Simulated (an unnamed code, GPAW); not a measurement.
# Work function of Ta2NOS MXene under honeycomb BP, AB at several levels

Wanted: work functions and dipole of Ta2NOS MXene under honeycomb BP, AB, with the cost of each level.

Main program and level: GPAW 26.7.0 and the unnamed code; unnamed-code plane waves; layer without images along its normal, relaxation of atoms and in-plane cell, with D3(BJ) dispersion; PAW set soft_1, in the first sound run; inputs show where later runs differ.

**1. The starting structure**

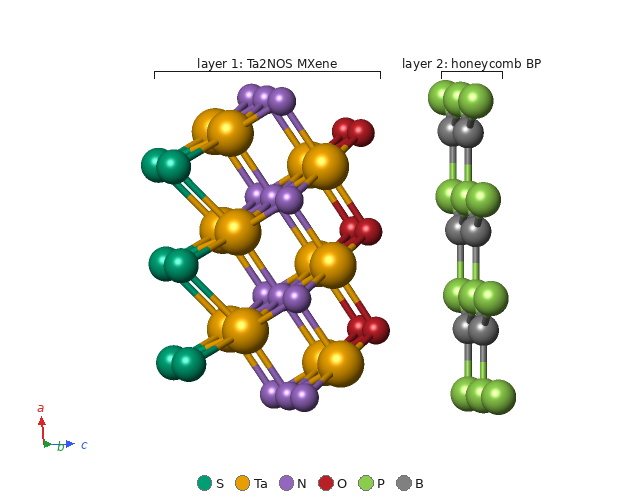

The cell as given, from the side, with the c axis across the page (sulfur teal, tantalum orange, nitrogen purple, oxygen red, phosphorus green, boron grey). 3×2×1 cells are drawn. Bonds to atoms that aren't drawn are left out. Some periodic images of atoms are drawn too.

The cell holds 7 atoms: 1 S, 2 Ta, 1 N, 1 O, 1 P and 1 B. Cell: a = 3.182 Å, b = 3.182 Å, c = 24.583 Å, α = 90.0°, β = 90.0°, γ = 120.0°. Regions: layer 1: Ta2NOS MXene, 5 atoms (1 S, 2 Ta, 1 N and 1 O); layer 2: honeycomb BP, 2 atoms (1 P and 1 B). Vacuum lies along c.

**2. Relaxation**

The atoms are relaxed first, since the surface dipole, and with it the work function, follows the positions of the outer layers.

Input file input.yaml:

```yaml
crystal:
  lattice:
    - [3.18229, 0.0, 0.0]
    - [-1.591145, 2.7559439822, 0.0]
    - [0.0, 0.0, 24.5829259374]
  atoms:
    - { symbol: S, position: [0.3333333333, 0.6666666667, 0.3254291218] }
    - { symbol: Ta, position: [0.6666666667, 0.3333333333, 0.3997639806], spin: 1.0 }
    - { symbol: "N", position: [0.0, 0.0, 0.450397222] }
    - { symbol: Ta, position: [0.3333333333, 0.6666666667, 0.5010304634], spin: 1.0 }
    - { symbol: O, position: [0.6666666667, 0.3333333333, 0.5505010255] }
    - { symbol: P, position: [0.0, 0.0, 0.6745708782] }
    - { symbol: B, position: [0.6666666667, 0.3333333333, 0.6745708782] }
  periodic: [true, true, false]
magnetization:
  spin_polarized: true
kpoints:
  mp_grid: { grid: [12, 12, 1] }
hamiltonian:
  xc: pbe
  dispersion: d3bj
  pseudopotentials: { kind: paw, paw: { folder: soft_1 } }
scf:
  occupations: { method: fermi_dirac, width: 0.05 }
relax:
  f_tol: 0.01
  max_steps: 90
  cell: {}
```

Started as:

```console
dft run input.yaml --threads 4 --pin off --max-ram 8192MiB --backend cpu --events-out ev --progress --plain --runs-dir out
```

Numbers of over 12 decimals in the logs are rounded to 6 here.

Log:

```text
Warning: crystal.periodic: the lattice vector that does not repeat stood 0.000° off the slab's normal, 24.583 Å along it as the deck builds it. The run solves the slab on a vector along the normal, 40.966 Å long, with every atom where it was (on the deck's vector they left 16.00 Å outside them, and the widest stretch free of ions among them is 3.05 Å). A fractional position that the run reports is one of the run's ce [...]
crystal.periodic: the lattice vector that does not repeat stood 0.000° off the slab's normal, 24.583 Å along it as the deck builds it. The run solves the slab on a vector along the normal, 40.966 Å long, with every atom where it was (on the deck's vector they left 16.00 Å outside them, and the widest stretch free of ions among them is 3.05 Å). A fractional position that the run reports is one of the run's cell, which [...]
Engine: dft, x86_64-unknown-linux-gnu
Pseudopotentials: kind: paw
Pseudopotential: S, paw, valence charge 6, recommended cutoff 420 eV (normal), soft_1/S.paw
Pseudopotential: Ta, paw, valence charge 13, recommended cutoff 420 eV (normal), soft_1/Ta.paw
Pseudopotential: N, paw, valence charge 5, recommended cutoff 420 eV (normal), soft_1/N.paw
Pseudopotential: O, paw, valence charge 6, recommended cutoff 420 eV (normal), soft_1/O.paw
Pseudopotential: P, paw, valence charge 5, recommended cutoff 420 eV (normal), soft_1/P.paw
Pseudopotential: B, paw, valence charge 3, recommended cutoff 420 eV (normal), soft_1/B.paw
Functional definition: PBE
  parameter kappa = 0.804
  parameter beta = 0.066725
  exchange = pbe_x(kappa = kappa, mu = beta*pi^2/3)
  correlation = pbe_c(beta = beta)
Crystal: 7 atoms, lattice volume = 359.279 Å³
Basis set: ecut = 420 eV, 7073 PW (Γ), exchange–correlation on 48×48×576 points (8 copies of the dense FFT grid, shifted against one another)
Bands: 34, of which v1, the nominal top of the filled ones, is band 26 counted from 1 (25 counted from 0)
Symmetry: 6 space group operations
Space group: P3m1 (ITA 156), of the structure as read, at distance tolerance 7.1e-5 Å
Magnetic group: BNS 156.49 (UNI 1279), of the structure as read, at distance tolerance 7.1e-5 Å
k-points: 19 of 144 (time reversal used)
Non-local potential: S, projectors of the file, l = 0: 2, l = 1: 2, l = 2: 1
Non-local potential: Ta, projectors of the file, l = 0: 3, l = 1: 2, l = 2: 2, l = 3: 1
Non-local potential: N, projectors of the file, l = 0: 2, l = 1: 2, l = 2: 1
Non-local potential: O, projectors of the file, l = 0: 2, l = 1: 2, l = 2: 1
Non-local potential: P, projectors of the file, l = 0: 2, l = 1: 2, l = 2: 1
Non-local potential: B, projectors of the file, l = 0: 2, l = 1: 2, l = 2: 1
PAW form: soft (Blöchl's): semilocal exchange-correlation on the pseudo side does not see the compensation charge
PAW one-centre angular grid: S, 110 points (default); XC on 64 Gauss nodes
PAW one-centre angular grid: Ta, 590 points (default); XC on 64 Gauss nodes
PAW one-centre angular grid: N, 110 points (default); XC on 64 Gauss nodes
PAW one-centre angular grid: O, 110 points (default); XC on 64 Gauss nodes
PAW one-centre angular grid: P, 110 points (default); XC on 64 Gauss nodes
PAW one-centre angular grid: B, 110 points (default); XC on 64 Gauss nodes
Starting moments: Σ|m| = 2 μB on 2 of 7 sites
Initial wavefunctions: pseudopotential atomic-orbital guess
Functional: x = pbe(κ = 0.804, μ = 0.219515), c = pbe(β = 0.066725)
SCF iter   1: F=—  HF=-22641.206247 eV  |F-HF|=—  |Δ(HF+E_count)|=         —  Δρ=3.17e-2 (↑3.17e-2 ↓2.92e-2)  dr2=1.66e1  dr2_m=1.41e-1  M=0.627 μB ∫|m|=0.820 μB  β_m=0.30  ethr=3.10e-3  ⟨swp⟩=15.2  Hψ=10765  notcnv=0  defer=1
Mixer restart at iter 1: flushing history
preconditioner: auto → LDOS  [metal: Δε(μ)=0.023 eV  Ē_g=9.620 eV  σ=0.050 eV  W_gap=0.12  n_scr=24 (ndim 8)  ℏωp=11.3 eV  f_vac=0.690  D(μ)=2.09/eV (n_scr^D=12)]
spin=Collinear: LDOS preconditioning applied to the charge; magnetization (m = ρ↑ − ρ↓) channel mixes plain (no charge-response kernel on spin).
SCF iter   2: F=—  HF=-22638.385114 eV  |F-HF|=—  |Δ(HF+E_count)|=    2.82e0  Δρ=1.84e-2 (↑1.84e-2 ↓1.61e-2)  dr2=5.18e0  dr2_m=9.24e-2  M=0.443 μB ∫|m|=0.663 μB  β_m=0.46  ethr=3.10e-3  ⟨swp⟩=3.8  Hψ=3134  notcnv=0  defer=55
SCF iter   3: F=—  HF=-22637.393665 eV  |F-HF|=—  |Δ(HF+E_count)|=   9.91e-1  Δρ=5.47e-3 (↑5.47e-3 ↓4.52e-3)  dr2=2.13e-1  dr2_m=2.03e-2  M=0.228 μB ∫|m|=0.399 μB  β_m=0.49  ethr=3.10e-3  ⟨swp⟩=4.1  Hψ=3237  notcnv=0  defer=60
SCF iter   4: F=—  HF=-22637.464830 eV  |F-HF|=—  |Δ(HF+E_count)|=         —  Δρ=3.08e-3 (↑3.08e-3 ↓2.59e-3)  dr2=2.85e-2  dr2_m=1.59e-2  M=0.051 μB ∫|m|=0.142 μB  β_m=0.49  ethr=4.18e-4  ⟨swp⟩=3.1  Hψ=2979  notcnv=0  defer=60
SCF iter   5: F=—  HF=-22637.467827 eV  |F-HF|=—  |Δ(HF+E_count)|=   3.00e-3  Δρ=1.49e-3 (↑1.49e-3 ↓1.28e-3)  dr2=4.36e-3  dr2_m=4.55e-3  M=0.029 μB ∫|m|=0.088 μB  β_m=0.66  ethr=5.59e-5  ⟨swp⟩=3.3  Hψ=2770  notcnv=0  defer=57
SCF iter   6: F=—  HF=-22637.471096 eV  |F-HF|=—  |Δ(HF+E_count)|=   3.27e-3  Δρ=3.58e-4 (↑2.87e-4 ↓3.58e-4)  dr2=1.25e-3  dr2_m=2.70e-4  M=0.006 μB ∫|m|=0.027 μB  β_m=0.62  ethr=8.54e-6  ⟨swp⟩=3.3  Hψ=2944  notcnv=0  defer=63
SCF iter   7: F=—  HF=-22637.471042 eV  |F-HF|=—  |Δ(HF+E_count)|=   5.37e-5  Δρ=1.89e-4 (↑1.72e-4 ↓1.89e-4)  dr2=2.24e-4  dr2_m=8.95e-5  M=0.003 μB ∫|m|=0.016 μB  β_m=0.66  ethr=2.45e-6  ⟨swp⟩=4.0  Hψ=2573  notcnv=0  defer=63
SCF iter   8: F=—  HF=-22637.471087 eV  |F-HF|=—  |Δ(HF+E_count)|=   4.51e-5  Δρ=7.18e-5 (↑7.18e-5 ↓6.36e-5)  dr2=9.28e-6  dr2_m=1.27e-5  M=0.001 μB ∫|m|=0.006 μB  β_m=0.70  ethr=4.38e-7  ⟨swp⟩=3.5  Hψ=2700  notcnv=0  defer=63
SCF iter   9: F=—  HF=-22637.471103 eV  |F-HF|=—  |Δ(HF+E_count)|=   1.52e-5  Δρ=2.03e-5 (↑2.03e-5 ↓1.93e-5)  dr2=1.40e-6  dr2_m=1.11e-6  M=0.000 μB ∫|m|=0.002 μB  β_m=0.75  ethr=1.82e-8  ⟨swp⟩=3.4  Hψ=3038  notcnv=0  defer=63
SCF iter  10: F=—  HF=-22637.471104 eV  |F-HF|=—  |Δ(HF+E_count)|=   1.52e-6  Δρ=6.44e-6 (↑4.53e-6 ↓6.44e-6)  dr2=3.80e-7  dr2_m=6.89e-8  M=-0.000 μB ∫|m|=0.000 μB  β_m=0.72  ethr=2.74e-9  ⟨swp⟩=3.3  Hψ=2801  notcnv=0  defer=63
SCF iter  11: F=—  HF=-22637.471104 eV  |F-HF|=—  |Δ(HF+E_count)|=   5.97e-8  Δρ=1.57e-6 (↑1.57e-6 ↓1.34e-6)  dr2=1.30e-8  dr2_m=4.56e-9  M=-0.000 μB ∫|m|=0.000 μB  β_m=0.75  ethr=7.45e-10  ⟨swp⟩=3.2  Hψ=2581  notcnv=0  defer=63
SCF iter  12: F=—  HF=-22637.471104 eV  |F-HF|=—  |Δ(HF+E_count)|=   2.37e-8  Δρ=7.14e-7 (↑4.30e-7 ↓7.14e-7)  dr2=2.61e-9  dr2_m=7.51e-10  M=-0.000 μB ∫|m|=0.000 μB  β_m=0.77  ethr=2.54e-11  ⟨swp⟩=3.8  Hψ=3228  notcnv=0  defer=63
[...]
relax step   5: F+E_penalty+E_count = -22638.13390822 eV  Δ(F+E_penalty+E_count) = -2.869e-4 eV  max|allowed force component| = 8.626e-2 eV/Å  Δτ_max = 0.0561 Å  P = +0.228 N/m  Ω = 361.816 Å³  energy of the carried Pulay correction = -7.069e-4 eV  fix = [c, alpha, beta]  reactions: c +0.000 N/m  (10 SCF iters, dr2 threshold 7.00e-7 eV, accepted)
[...]
relax step   6: F+E_penalty+E_count = -22638.13448017 eV  Δ(F+E_penalty+E_count) = -5.720e-4 eV  max|allowed force component| = 5.119e-2 eV/Å  Δτ_max = 0.0314 Å  P = +0.114 N/m  Ω = 362.081 Å³  energy of the carried Pulay correction = -7.804e-4 eV  fix = [c, alpha, beta]  reactions: c +0.000 N/m  (9 SCF iters, dr2 threshold 4.65e-7 eV, accepted)
[...]
relax step   7: F+E_penalty+E_count = -22638.13457257 eV  Δ(F+E_penalty+E_count) = -9.239e-5 eV  max|allowed force component| = 1.794e-2 eV/Å  Δτ_max = 0.0040 Å  P = -0.058 N/m  Ω = 362.217 Å³  energy of the carried Pulay correction = -8.182e-4 eV  fix = [c, alpha, beta]  reactions: c -0.000 N/m  (7 SCF iters, dr2 threshold 1.64e-7 eV, accepted)
[...]
relax step   8: F+E_penalty+E_count = -22638.13460422 eV  Δ(F+E_penalty+E_count) = -3.166e-5 eV  max|allowed force component| = 2.089e-3 eV/Å  Δτ_max = 0.0011 Å  P = -0.002 N/m  Ω = 362.156 Å³  energy of the carried Pulay correction = -8.012e-4 eV  fix = [c, alpha, beta]  reactions: c -0.000 N/m  (7 SCF iters, dr2 threshold 2.01e-8 eV, accepted)
Initial wavefunctions: pseudopotential atomic-orbital guess (no wavefunctions were taken with the density)
iter 1 solved again at ethr=6.36e-7 eV; its pass at ethr=3.10e-3 eV (dr2=3.24e-4 eV) is discarded
SCF iter   1: F=—  HF=-22638.134957 eV  |F-HF|=—  |Δ(HF+E_count)|=         —  Δρ=1.87e-5 (↑1.87e-5 ↓1.87e-5)  dr2=2.68e-7  dr2_m=1.09e-11  M=0.000 μB ∫|m|=0.000 μB  β_m=0.65  ethr=6.36e-7  ⟨swp⟩=6.8  Hψ=17690  notcnv=0
eigensolver tolerance schedule: the retry pair's looser diagonalisation over-reported the residual by 1208.92 of it (diagonalisation noise at 0.33 of the residual, at the tolerance the schedule requests for it); recorded, not acted on — ethr = c·dr2/N_el stays at c = 1.0e-1
spin=Collinear: LDOS preconditioning applied to the charge; magnetization (m = ρ↑ − ρ↓) channel mixes plain (no charge-response kernel on spin).
SCF iter   2: F=—  HF=-22638.135341 eV  |F-HF|=—  |Δ(HF+E_count)|=   3.83e-4  Δρ=6.52e-6 (↑6.52e-6 ↓6.52e-6)  dr2=6.34e-8  dr2_m=2.60e-12  M=0.000 μB ∫|m|=0.000 μB  β_m=0.54  ethr=5.26e-10  ⟨swp⟩=5.5  Hψ=4701  notcnv=0
SCF iter   3: F=—  HF=-22638.135411 eV  |F-HF|=—  |Δ(HF+E_count)|=   6.98e-5  Δρ=3.05e-6 (↑3.05e-6 ↓3.05e-6)  dr2=7.77e-9  dr2_m=1.07e-12  M=0.000 μB ∫|m|=0.000 μB  β_m=0.62  ethr=1.24e-10  ⟨swp⟩=4.0  Hψ=2600  notcnv=0
SCF iter   4: F=—  HF=-22638.135447 eV  |F-HF|=—  |Δ(HF+E_count)|=   3.66e-5  Δρ=3.16e-7 (↑3.16e-7 ↓3.15e-7)  dr2=2.24e-9  dr2_m=8.37e-14  M=0.000 μB ∫|m|=0.000 μB  β_m=0.53  ethr=1.52e-11  ⟨swp⟩=4.5  Hψ=3026  notcnv=0
SCF iter   5: F=—  HF=-22638.135448 eV  |F-HF|=—  |Δ(HF+E_count)|=   1.09e-6  Δρ=9.96e-8 (↑9.95e-8 ↓9.96e-8)  dr2=1.82e-10  dr2_m=2.90e-14  M=0.000 μB ∫|m|=0.000 μB  β_m=0.52  ethr=4.39e-12  ⟨swp⟩=3.9  Hψ=2246  notcnv=0
SCF iter   6: F=—  HF=-22638.135453 eV  |F-HF|=—  |Δ(HF+E_count)|=   4.39e-6  Δρ=4.09e-8 (↑4.00e-8 ↓4.09e-8)  dr2=3.14e-11  dr2_m=1.86e-14  M=0.000 μB ∫|m|=0.000 μB  β_m=0.65  ethr=1.00e-12  ⟨swp⟩=5.2  Hψ=3295  notcnv=0
SCF iter   7: F=-22638.135453 eV  HF=-22638.135453 eV  |F-HF|=3.93e-9  |Δ(HF+E_count)|=   2.43e-8  Δρ=1.52e-8 (↑1.45e-8 ↓1.52e-8)  dr2=4.41e-12  dr2_m=4.41e-15  M=0.000 μB ∫|m|=0.000 μB  ethr=1.00e-12  ⟨swp⟩=9.1  Hψ=8917  notcnv=0
the starting moments were not kept: the SCF closed with an absolute magnetisation of 9.6e-8 μB, where they sum to 2 μB in size (2 sites). That is at most 0.1 of that sum. Measured as dr2_m measures the in/out step, that magnetisation stands 1.0e-15 eV from none, at or under the dr2_threshold of 2.0e-11 eV: it is no larger than a step whose dr2_m would equal this threshold.
SCF 9 converged in 7 iterations: F = -22638.135453 eV  dr2 = 4.41e-12
relax step   9: F+E_penalty+E_count = -22638.13545256 eV  Δ(F+E_penalty+E_count) = -8.483e-4 eV  max|allowed force component| = 2.147e-3 eV/Å  Δτ_max = 0.0000 Å  P = +0.018 N/m  Ω = 362.156 Å³  fix = [c, alpha, beta]  reactions: c +0.000 N/m  stress off target by 1.83e-2 N/m on what of the cell is left free  SCF on the basis re-selected at this cell (its energy is not comparable with the rows above)  (7 SCF iters)
basis re-selected at this cell: Δ(F+E_penalty+E_count) = -8.483e-4 eV, ΔP = +0.021 N/m vs the last step (what re-selecting the basis moved, of the pressure what is left beyond the Pulay correction that the steps carried, after the strain that the cell walked since its last selection, with what the two solves' SCF thresholds leave and, on support functions, any second-order correction that the steps lacked; it is no m [...]
SCF converged after 7 iterations
Magnetization: 0.0000 μB (25.5000 up, 25.5000 down)
Absolute magnetization: 0.0000 μB (∫|ρ↑−ρ↓|, with the PAW one-centre terms)
Spin contamination: 0.0000 ħ² per cell (⟨S²⟩ above its minimum at these occupations)
Per-site moments (μB) at R_I (Å): [(5.5356874403541405e-9, 1.012689), (-4.390738302349037e-9, 0.916139), (-5.590322463601407e-9, 0.887741), (1.081408904265892e-8, 0.874402), (-1.6392950196417346e-8, 0.874402), (3.0279161042158253e-9, 0.760913), (-4.4976401876045664e-9, 0.760913)]
Free energy (F): -22638.135453 eV
Harris-Foulkes:  -22638.135453 eV  (|F-HF|=3.93e-9)
Internal energy: -22638.124836 eV  (E = F + TS)
E sigma→0 (E₀):  -22638.130144 eV
Entropy (-TS):   -0.010616 eV (-1.517 meV/atom)
Fermi energy:    -5.012775 eV
--- Per-component energies (eV) ---
  E_band       = -1217.026164
  E_kinetic    = 1309.518205
  E_local      = -198756.494143  (includes V_loc(G=0)·N_el)
  E_nonlocal   = 141.385808
  E_hartree    = 98597.694423
  E_xc         = -968.993081
  E_vxc        = -817.377761  (∫ρ·V_xc dr)
  E_paw        = -18145.049217  (= ΣΔE_a)
  E_vpaw       = -289.449378  (= ΣTr[D̂ρ^β])
  E_aug_tail   = 0.001751  (compensation charges beyond the density's cutoff)
  E_ewald      = 95185.764817
  E_disp       = -1.953399  (pairwise vdW)
  E_smearing   = -0.010616  (= −TS)
  E_closure    = 0.000000  (closes the sum)
  Σ components = -22638.135453   (vs F -22638.135453, Δ=0.00e0)
--- Forces (eV/Å), atoms counted from 1 ---
  atom   1  S      0.00000000     0.00000000     0.00214711
  atom   2  Ta    -0.00000000    -0.00000000    -0.00152254
  atom   3  N     -0.00000000    -0.00000000    -0.00062321
  atom   4  Ta     0.00000000    -0.00000000    -0.00003505
  atom   5  O      0.00000000    -0.00000000     0.00016269
  atom   6  P      0.00000000    -0.00000000    -0.00014090
  atom   7  B      0.00000000    -0.00000000     0.00001121
  max |Σ_I F_I| component: 6.90e-7 eV/Å
--- 2D stress c σ (N/m, compression-positive) ---
        0.018255       0.000000      -0.000000
       -0.000000       0.018255       0.000000
       -0.000000       0.000000       0.000000
  P = ½ c Tr σ = 0.0183 N/m
--- Relaxed structure (8 steps of the walk, 8 accepted, 1 SCFs on fresh bases) ---
  F+E_penalty+E_count = -22638.13545256 eV   max|allowed force component| = 2.147e-3 eV/Å   (the final SCF, on the basis selected at the relaxed cell)
  cell:  # Å, volume = 362.1562 Å³
    - [3.195006, 0, 0]
    - [-1.597503, 2.766956, 0]
    - [0, 0, 40.965852]
  atoms:
    - { symbol: S, position: [0.333333, 0.666667, 0.202391] }
    - { symbol: Ta, position: [0.666667, 0.333333, 0.241936] }
    - { symbol: N, position: [-1.057355261613156e-17, 1.0573552616131703e-17, 0.272129] }
    - { symbol: Ta, position: [0.333333, 0.666667, 0.299189] }
    - { symbol: O, position: [0.666667, 0.333333, 0.324683] }
    - { symbol: P, position: [-1.0573552616131744e-17, 1.0573552616131348e-17, 0.402881] }
    - { symbol: B, position: [0.666667, 0.333333, 0.402845] }
```

Elapsed: 3.2 min, on 4 threads of AMD EPYC 7R13 (Zen 3), shared host; peak memory 1 GiB.

The steps of the relaxation:

```
step  energy less that of the first step (eV)  largest force component (eV/Å)  volume (Å³)
   1                                   0.0000                          2.6299       359.28
   2                                  -0.5856                          0.7841       357.85
   3                                  -0.6311                          0.9197       363.12
   4                                  -0.6625                          0.1331       361.42
   5                                  -0.6628                          0.0863       361.82
   6                                  -0.6634                          0.0512       362.08
   7                                  -0.6635                          0.0179       362.22
   8                                  -0.6635                          0.0021       362.16
  9*                                  -0.6643                          0.0021       362.16
```

Relaxation steps marked * repeat the geometry before them on a plane-wave basis chosen anew for their cell, so energy and pressure can jump there.

The run keeps the 6 symmetry operations that it works with, so distortions that break them were not tested.

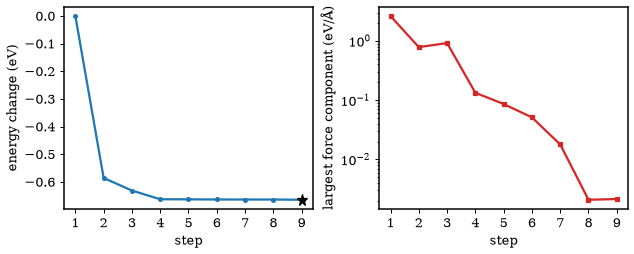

Energy and largest force along the relaxation. Stars mark steps on a basis chosen anew.

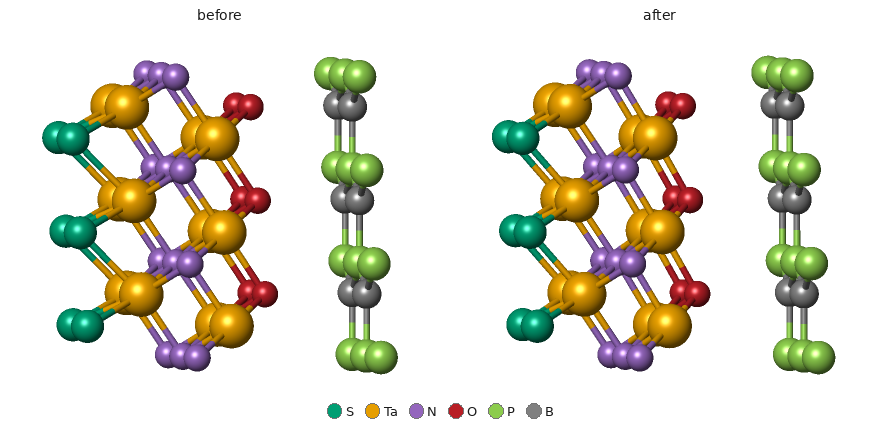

Before and after, at one scale. Bonds to atoms that aren't drawn are left out.

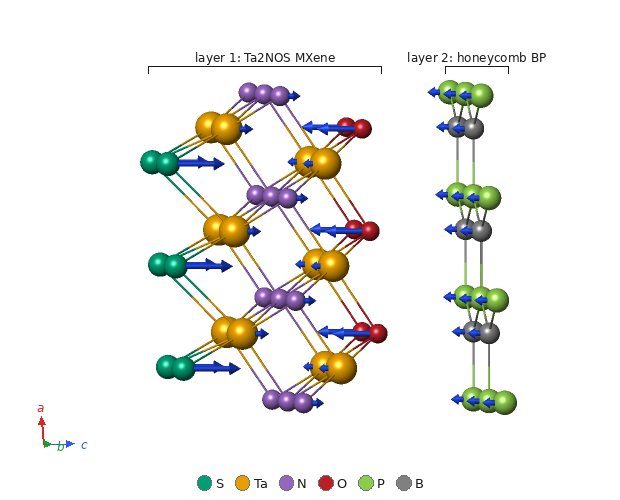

Displacements in the relaxation, exaggerated, measured against the changing cell; the longest in the cell stands for 0.29 Å. Bonds to atoms that aren't drawn are left out. 3×2×1 cells are drawn. Some periodic images of atoms are drawn too.

```
cell as run  before  after  change
      a (Å)   3.182  3.195  +0.4 %
      b (Å)   3.182  3.195  +0.4 %
```

The atoms that moved most (Å, along periodic axes as changes of fractional coordinates times the final cell, across vacuum about the mean position):

```
atom     dx     dy      dz  length
  S1  0.000  0.000   0.291   0.291
  O5  0.000  0.000  -0.232   0.232
 Ta2  0.000  0.000   0.084   0.084
  B7  0.000  0.000  -0.080   0.080
  P6  0.000  0.000  -0.079   0.079
  N3  0.000  0.000   0.076   0.076
 Ta4  0.000  0.000  -0.060   0.060
```

Numbers from this step:

| Item | Value |
| --- | --- |
| free energy | -22638.1355 eV |
| smearing term TS | 0.01062 eV |
| symmetry operations | 6 |

The relaxation lowered the energy of the cell by 0.664 eV.

(Continued in part 2 of 4.)

[Logs are printed without paths, hosts, clocks, repeated set-up lines and the standing remarks that a program may print on its own settings, such as how far it seeks lower states.]

[Hosts, paths, dates, database ids (printed as entryN), source tags and the programs' standing remarks are cut or masked in the printed files.]
